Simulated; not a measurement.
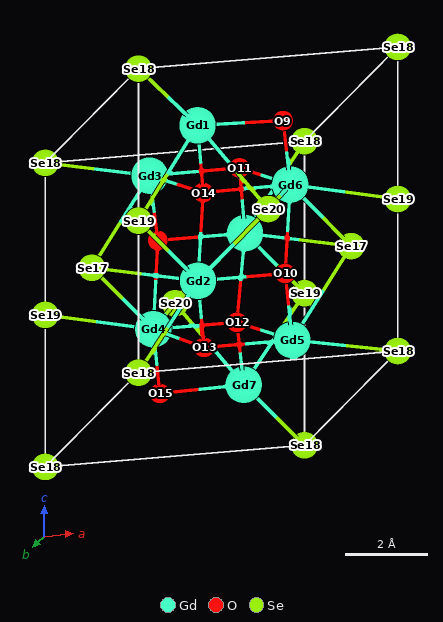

The starting structure (ball-and-stick view of the cell of the calculation, seen at an oblique angle; atoms are numbered from 1 in the order of the input). An atom can appear more than once, as a periodic image.

Geometry relaxation of Gd₂SeO₂ (part 1 of 4)

- system: Gd₂SeO₂ (defect cell, 20 atoms in the cell)
- method: DFT PBEsol, scalar-relativistic, plane waves, PAW, spin-polarised

It belongs to a series of runs on one base structure; here: V_Se+Se_i, charge +0, atoms relaxed at the host's cell. Figures and captions count atoms from 1; the log counts them from 0 in places.

Input file:
```yaml
crystal:
  lattice:
    - [0.0, 0.0, 6.8132673809]
    - [-3.8518525689, -6.6716043525, 0.0]
    - [7.7037051377, 0.0, 0.0]
  atoms:
    - { symbol: Gd, position: [0.284890615, 0.1586658401, 0.8424153486], spin: 7.46 }
    - { symbol: Gd, position: [0.2893415169, 0.1666666667, 0.3333333333], spin: 7.46 }
    - { symbol: Gd, position: [0.2831428609, 0.6684961514, 0.8351161784], spin: 7.46 }
    - { symbol: Gd, position: [0.2911585695, 0.6507976243, 0.3238395367], spin: 7.46 }
    - { symbol: Gd, position: [0.7083989738, 0.3201034048, 0.1563798821], spin: 7.46 }
    - { symbol: Gd, position: [0.7066356198, 0.3371050318, 0.6729853459], spin: 7.46 }
    - { symbol: Gd, position: [0.7046351846, 0.8310034203, 0.1676968212], spin: 7.46 }
    - { symbol: Gd, position: [0.7106584831, 0.8333333333, 0.6666666667], spin: 7.46 }
    - { symbol: O, position: [0.6202017336, 0.1732425487, 0.8387076332] }
    - { symbol: O, position: [0.6257470877, 0.1666666667, 0.3333333333] }
    - { symbol: O, position: [0.626103633, 0.6586831819, 0.8333418003] }
    - { symbol: O, position: [0.6184468219, 0.6647405716, 0.3275847378] }
    - { symbol: O, position: [0.3776510063, 0.3469083745, 0.1637410558] }
    - { symbol: O, position: [0.367381482, 0.327021242, 0.6676278739] }
    - { symbol: O, position: [0.3816768887, 0.8337125246, 0.1629797763] }
    - { symbol: O, position: [0.3742529123, 0.8333333333, 0.6666666667] }
    - { symbol: Se, position: [0.0, 0.5, 0.5] }
    - { symbol: Se, position: [0.0, 1.0, 1.0] }
    - { symbol: Se, position: [0.0, 1.0, 0.5] }
    - { symbol: Se, position: [0.5007126634, 0.0008099029, 0.5028644569] }
  host:
    lattice:
      - [3.8518525689, 0.0, 0.0]
      - [-1.9259262844, 3.3358021763, 0.0]
      - [0.0, 0.0, 6.8132673809]
    atoms:
      - { symbol: Gd, position: [0.3333333333, 0.6666666667, 0.2893415169] }
      - { symbol: Gd, position: [0.6666666667, 0.3333333333, 0.7106584831] }
      - { symbol: O, position: [0.3333333333, 0.6666666667, 0.6257470877] }
      - { symbol: O, position: [0.6666666667, 0.3333333333, 0.3742529123] }
      - { symbol: Se, position: [0.0, 0.0, 0.0] }
basis:
  ecutwfc: 420
  xc_grid: 2
kpoints:
  mp_grid: { grid: [2, 2, 2], shift: [0.0, 0.0, 0.0] }
hamiltonian:
  xc: pbesol
scf:
  occupations: { method: gaussian, width: 0.02 }
  lower_state_search: "off"
output:
  forces: true
  stress: false
  eigenvalues: true
  populations: true
  charged_corrections: { defect_position: [0.0, 0.5, 0.0] }
  write_density: true
  write_potential: true
  elf: true
  volumetric_format: npy
magnetization:
  spin_polarized: true
relax:
  adjacent_minimum: "off"
  f_tol: 0.03
  max_steps: 40
```

Machine: 8 threads of Arm Neoverse V1, 24 GiB of memory available, shared host.

Run as:
```bash
dft run input.yaml --threads 8 --pin off --max-ram 14336MiB --backend cpu --events-out ev --progress --plain --runs-dir out
```

Log:
```
Gd: projections on atomic orbitals take those of the free atom [Kr 4d10] 4f7 5s2 5p6 5d1 6s2, of charge +0.00 (hamiltonian.pseudopotentials.projection_atoms); the dataset's partial waves leave at most 2.5e-4 of an orbital's norm unspanned inside its sphere
Engine: dft, aarch64-unknown-linux-gnu
Pseudopotentials: kind: paw
Pseudopotential: Gd, paw, valence charge 18, recommended cutoff 420 eV (normal), Gd.paw
Pseudopotential: O, paw, valence charge 6, recommended cutoff 420 eV (normal), O.paw
Pseudopotential: Se, paw, valence charge 16, recommended cutoff 420 eV (normal), Se.paw
Functional definition: PBEsol
  exchange = pbesol_x
  correlation = pbesol_c
Crystal: 20 atoms, lattice volume = 350.175 Å³
Basis set: ecut = 420 eV, 6785 PW (Γ), exchange–correlation on 96×108×108 points (8 copies of the dense FFT grid, shifted against one another)
Bands: 190, of which v1, the nominal top of the filled ones, is band 128 counted from 1 (127 counted from 0)
Symmetry: 1 space group operations
Space group: P1 (ITA 1), of the structure as read, at distance tolerance 7.0e-5 Å
Magnetic group: BNS 1.1 (UNI 1), of the structure as read, at distance tolerance 7.0e-5 Å
k-points: 8
Non-local potential: Gd, projectors of the file, l = 0: 3, l = 1: 2, l = 2: 2, l = 3: 3
Non-local potential: O, projectors of the file, l = 0: 2, l = 1: 2, l = 2: 1
Non-local potential: Se, projectors of the file, l = 0: 2, l = 1: 2, l = 2: 3, l = 3: 1
PAW form: soft (Blöchl's): semilocal exchange-correlation on the pseudo side does not see the compensation charge
PAW frozen core: Gd, regenerated for the run's functional, and the local potential with it (the file was generated under x = pbe(κ = 0.804, μ = 0.2195149727645171), c = pbe(β = 0.06672455060314922))
PAW frozen core: O, regenerated for the run's functional, and the local potential with it (the file was generated under x = pbe(κ = 0.804, μ = 0.2195149727645171), c = pbe(β = 0.06672455060314922))
PAW frozen core: Se, regenerated for the run's functional, and the local potential with it (the file was generated under x = pbe(κ = 0.804, μ = 0.2195149727645171), c = pbe(β = 0.06672455060314922))
PAW one-centre angular grid: Gd, 590 points (default); XC on 64 Gauss nodes
PAW one-centre angular grid: O, 110 points (default); XC on 64 Gauss nodes
PAW one-centre angular grid: Se, 590 points (default); XC on 64 Gauss nodes
Initial density: superposition of atomic densities (chi_scale 0.1, normalization cell, long waves kept (reshape's long-wave potential 0.27 eV rms))
Starting moments: Σ|m| = 59.68 μB on 8 of 20 sites
Initial wavefunctions: pseudopotential atomic-orbital guess
Functional: x = pbesol(κ = 0.804, μ = 0.12345679012345678), c = pbesol(β = 0.046)
SCF iter   1: F=—  HF=-100030.040737 eV  |F-HF|=—  |Δ(HF+E_count)|=         —  Δρ=2.27e-1 (↑2.14e-1 ↓2.27e-1)  dr2=3.38e2  dr2_m=9.95e1  M=49.750 μB ∫|m|=49.770 μB  β_m=0.03  ethr=3.10e-3  ⟨swp⟩=5.8  Hψ=11254  notcnv=0  defer=12
Mixer restart at iter 1: flushing history
preconditioner: auto → Kerker (q_TF=auto, 2.590 Å⁻¹)  [metal: Δε(μ)=0.003 eV  Ē_g=11.546 eV  σ=0.020 eV  W_gap=0.08  n_scr=94 (ndim 8)  ℏωp=28.1 eV  f_vac=0.012  D(μ)=65.39/eV (n_scr^D=1182)]
spin=Collinear: Kerker preconditioning applied to the charge; magnetization (m = ρ↑ − ρ↓) channel mixes plain (no charge-response kernel on spin).
SCF iter   2: F=—  HF=-100027.164981 eV  |F-HF|=—  |Δ(HF+E_count)|=    2.88e0  Δρ=2.04e-1 (↑2.04e-1 ↓1.51e-1)  dr2=1.33e2  dr2_m=8.14e1  M=50.345 μB ∫|m|=50.503 μB  β_m=0.04  ethr=3.10e-3  ⟨swp⟩=3.1  Hψ=4944  notcnv=0  defer=484
Mixer restart at iter 2: flushing history
SCF iter   3: F=—  HF=-100025.093977 eV  |F-HF|=—  |Δ(HF+E_count)|=    2.07e0  Δρ=1.92e-1 (↑1.92e-1 ↓1.69e-1)  dr2=9.36e1  dr2_m=8.96e1  M=51.733 μB ∫|m|=52.305 μB  β_m=0.08  ethr=3.10e-3  ⟨swp⟩=2.5  Hψ=3462  notcnv=0  defer=484
Mixer restart at iter 3: flushing history
SCF iter   4: F=—  HF=-100025.184354 eV  |F-HF|=—  |Δ(HF+E_count)|=   9.04e-2  Δρ=1.81e-1 (↑1.75e-1 ↓1.81e-1)  dr2=8.97e1  dr2_m=8.77e1  M=52.250 μB ∫|m|=53.361 μB  β_m=0.01  ethr=3.10e-3  ⟨swp⟩=3.2  Hψ=4218  notcnv=0  defer=478
Mixer restart at iter 4: flushing history
SCF iter   5: F=—  HF=-100025.000737 eV  |F-HF|=—  |Δ(HF+E_count)|=   1.84e-1  Δρ=1.73e-1 (↑1.73e-1 ↓1.63e-1)  dr2=5.21e1  dr2_m=8.28e1  M=52.428 μB ∫|m|=53.611 μB  β_m=0.02  ethr=3.10e-3  ⟨swp⟩=1.5  Hψ=3025  notcnv=0  defer=477
Mixer restart at iter 5: flushing history
SCF iter   6: F=—  HF=-100025.036030 eV  |F-HF|=—  |Δ(HF+E_count)|=   3.53e-2  Δρ=1.70e-1 (↑1.70e-1 ↓1.59e-1)  dr2=3.22e1  dr2_m=8.24e1  M=53.265 μB ∫|m|=54.464 μB  β_m=0.14  ethr=3.10e-3  ⟨swp⟩=1.5  Hψ=3134  notcnv=0  defer=477
Mixer restart at iter 6: flushing history
SCF iter   7: F=—  HF=-100025.049504 eV  |F-HF|=—  |Δ(HF+E_count)|=   1.35e-2  Δρ=1.49e-1 (↑1.49e-1 ↓1.47e-1)  dr2=2.04e1  dr2_m=6.73e1  M=53.991 μB ∫|m|=55.103 μB  β_m=0.30  ethr=3.10e-3  ⟨swp⟩=1.9  Hψ=3527  notcnv=0  defer=466
Mixer restart at iter 7: flushing history
SCF iter   8: F=—  HF=-100024.194535 eV  |F-HF|=—  |Δ(HF+E_count)|=   8.55e-1  Δρ=1.15e-1 (↑1.09e-1 ↓1.15e-1)  dr2=1.16e1  dr2_m=3.86e1  M=54.500 μB ∫|m|=55.527 μB  β_m=0.06  ethr=3.10e-3  ⟨swp⟩=2.1  Hψ=4158  notcnv=0  defer=467
Mixer restart at iter 8: flushing history
SCF iter   9: F=—  HF=-100024.034754 eV  |F-HF|=—  |Δ(HF+E_count)|=   1.60e-1  Δρ=1.10e-1 (↑1.03e-1 ↓1.10e-1)  dr2=1.07e1  dr2_m=3.45e1  M=54.501 μB ∫|m|=55.529 μB  β_m=1.00  ethr=3.10e-3  ⟨swp⟩=1.0  Hψ=2923  notcnv=0  defer=467
SCF iter  10: F=—  HF=-100022.233094 eV  |F-HF|=—  |Δ(HF+E_count)|=    1.80e0  Δρ=2.10e-1 (↑2.41e-2 ↓2.10e-1)  dr2=2.42e2  dr2_m=3.11e1  M=51.000 μB ∫|m|=51.618 μB  β_m=0.30  ethr=3.10e-3  ⟨swp⟩=2.9  Hψ=5113  notcnv=0  defer=467
SCF iter  11: F=—  HF=-100030.156201 eV  |F-HF|=—  |Δ(HF+E_count)|=    7.92e0  Δρ=6.97e-2 (↑3.63e-2 ↓6.97e-2)  dr2=6.38e0  dr2_m=8.32e0  M=55.750 μB ∫|m|=56.251 μB  β_m=1.00  ethr=3.10e-3  ⟨swp⟩=4.9  Hψ=6081  notcnv=0  defer=470
SCF iter  12: F=—  HF=-100031.646168 eV  |F-HF|=—  |Δ(HF+E_count)|=    1.49e0  Δρ=1.94e-2 (↑1.14e-2 ↓1.94e-2)  dr2=3.32e0  dr2_m=1.12e-1  M=55.750 μB ∫|m|=56.247 μB  β_m=0.30  ethr=2.49e-3  ⟨swp⟩=2.8  Hψ=6136  notcnv=0  defer=450
SCF iter  13: F=—  HF=-100035.957054 eV  |F-HF|=—  |Δ(HF+E_count)|=    4.31e0  Δρ=1.54e-2 (↑7.52e-3 ↓1.54e-2)  dr2=2.23e0  dr2_m=1.25e-1  M=55.750 μB ∫|m|=56.439 μB  β_m=1.00  ethr=1.30e-3  ⟨swp⟩=2.5  Hψ=5707  notcnv=0  defer=453
SCF iter  14: F=—  HF=-100037.526587 eV  |F-HF|=—  |Δ(HF+E_count)|=    1.57e0  Δρ=9.13e-3 (↑8.01e-3 ↓9.13e-3)  dr2=1.50e0  dr2_m=1.66e-2  M=55.750 μB ∫|m|=56.798 μB  β_m=1.00  ethr=8.71e-4  ⟨swp⟩=2.5  Hψ=3433  notcnv=0  defer=453
SCF iter  15: F=—  HF=-100038.518685 eV  |F-HF|=—  |Δ(HF+E_count)|=   9.92e-1  Δρ=7.01e-3 (↑7.01e-3 ↓6.90e-3)  dr2=1.09e0  dr2_m=3.05e-3  M=55.750 μB ∫|m|=56.971 μB  β_m=0.30  ethr=5.87e-4  ⟨swp⟩=2.2  Hψ=3671  notcnv=0  defer=450
Mixer restart at iter 15: flushing history
spin-set hold released at iteration 15 (site moments contracting): the magnetisation degrees of freedom join the quasi-Newton model from the next iteration; the mixer history was flushed
SCF iter  16: F=—  HF=-100038.948026 eV  |F-HF|=—  |Δ(HF+E_count)|=   4.29e-1  Δρ=4.25e-3 (↑3.60e-3 ↓4.25e-3)  dr2=4.92e-1  dr2_m=3.03e-3  M=55.750 μB ∫|m|=56.980 μB  β_m=0.65  ethr=4.27e-4  ⟨swp⟩=2.9  Hψ=4551  notcnv=0  defer=450
SCF iter  17: F=—  HF=-100039.525999 eV  |F-HF|=—  |Δ(HF+E_count)|=   5.78e-1  Δρ=5.01e-3 (↑5.01e-3 ↓2.68e-3)  dr2=3.19e-1  dr2_m=6.77e-3  M=55.750 μB ∫|m|=57.056 μB  β_m=0.53  ethr=1.92e-4  ⟨swp⟩=3.3  Hψ=6074  notcnv=0  defer=452
SCF iter  18: F=—  HF=-100039.401479 eV  |F-HF|=—  |Δ(HF+E_count)|=   1.25e-1  Δρ=1.12e-3 (↑1.06e-3 ↓1.12e-3)  dr2=6.85e-2  dr2_m=1.33e-3  M=55.750 μB ∫|m|=57.022 μB  β_m=0.76  ethr=1.25e-4  ⟨swp⟩=4.1  Hψ=6261  notcnv=0  defer=452
SCF iter  19: F=—  HF=-100039.395459 eV  |F-HF|=—  |Δ(HF+E_count)|=   6.02e-3  Δρ=7.14e-4 (↑6.97e-4 ↓7.14e-4)  dr2=2.30e-2  dr2_m=3.71e-5  M=55.750 μB ∫|m|=57.013 μB  β_m=0.81  ethr=2.67e-5  ⟨swp⟩=2.7  Hψ=5793  notcnv=0  defer=451
SCF iter  20: F=—  HF=-100039.392391 eV  |F-HF|=—  |Δ(HF+E_count)|=   3.07e-3  Δρ=6.20e-4 (↑5.55e-4 ↓6.20e-4)  dr2=9.40e-3  dr2_m=8.89e-5  M=55.750 μB ∫|m|=56.993 μB  β_m=0.72  ethr=8.98e-6  ⟨swp⟩=2.6  Hψ=5270  notcnv=0  defer=451
SCF iter  21: F=—  HF=-100039.390790 eV  |F-HF|=—  |Δ(HF+E_count)|=   1.60e-3  Δρ=3.36e-4 (↑2.98e-4 ↓3.36e-4)  dr2=3.02e-3  dr2_m=8.27e-5  M=55.750 μB ∫|m|=56.997 μB  β_m=0.74  ethr=3.67e-6  ⟨swp⟩=2.6  Hψ=4642  notcnv=0  defer=451
SCF iter  22: F=—  HF=-100039.390568 eV  |F-HF|=—  |Δ(HF+E_count)|=   2.22e-4  Δρ=3.23e-4 (↑2.06e-4 ↓3.23e-4)  dr2=1.08e-3  dr2_m=6.25e-5  M=55.750 μB ∫|m|=56.991 μB  β_m=0.74  ethr=1.18e-6  ⟨swp⟩=2.0  Hψ=4912  notcnv=0  defer=455
SCF iter  23: F=—  HF=-100039.390429 eV  |F-HF|=—  |Δ(HF+E_count)|=   1.38e-4  Δρ=1.35e-4 (↑7.67e-5 ↓1.35e-4)  dr2=2.18e-4  dr2_m=7.19e-6  M=55.750 μB ∫|m|=56.989 μB  β_m=0.87  ethr=4.22e-7  ⟨swp⟩=2.0  Hψ=4783  notcnv=0  defer=455
SCF iter  24: F=—  HF=-100039.390396 eV  |F-HF|=—  |Δ(HF+E_count)|=   3.32e-5  Δρ=1.04e-4 (↑5.42e-5 ↓1.04e-4)  dr2=8.07e-5  dr2_m=4.68e-6  M=55.750 μB ∫|m|=56.988 μB  β_m=0.70  ethr=8.50e-8  ⟨swp⟩=2.0  Hψ=4756  notcnv=0  defer=455
SCF iter  25: F=-100039.390372 eV  HF=-100039.390378 eV  |F-HF|=6.40e-6  |Δ(HF+E_count)|=   1.80e-5  Δρ=3.49e-5 (↑1.71e-5 ↓3.49e-5)  dr2=1.36e-5  dr2_m=5.71e-7  M=55.750 μB ∫|m|=56.986 μB  ethr=8.79e-9  ⟨swp⟩=18.1  Hψ=28834  notcnv=0
SCF 1 converged in 25 iterations: F = -100039.390372 eV  dr2 = 1.36e-5
  greatest PAW one-centre occupation: 1.000 electrons in one spin orbital (limit 2), on the Se atom at site 19 (counted from 0), in its partial waves of l = 2
relax step   1: F+E_penalty+E_count = -100039.39037191 eV  Δ(F+E_penalty+E_count) = +0.000e0 eV  max|allowed force component| = 2.646e0 eV/Å  Δτ_max = 0.0000 Å  (25 SCF iters, dr2 threshold 2.25e-5 eV, accepted)
Initial density: handed on by an earlier stage of this run
Starting moments: Σ|m| = 59.68 μB on 8 of 20 sites; this step starts from the density that it was given
Initial wavefunctions: those handed on with the density
iter 1 solved again at ethr=1.81e-3 eV; its pass at ethr=3.10e-3 eV (dr2=4.64e0 eV) is discarded
```

Time and hardware: the PBEsol relaxation behind this (20 atoms in its input) took 1.7 min (wall time) on 8 threads of Arm Neoverse V1. The machine was shared with other jobs. The program was a development build.
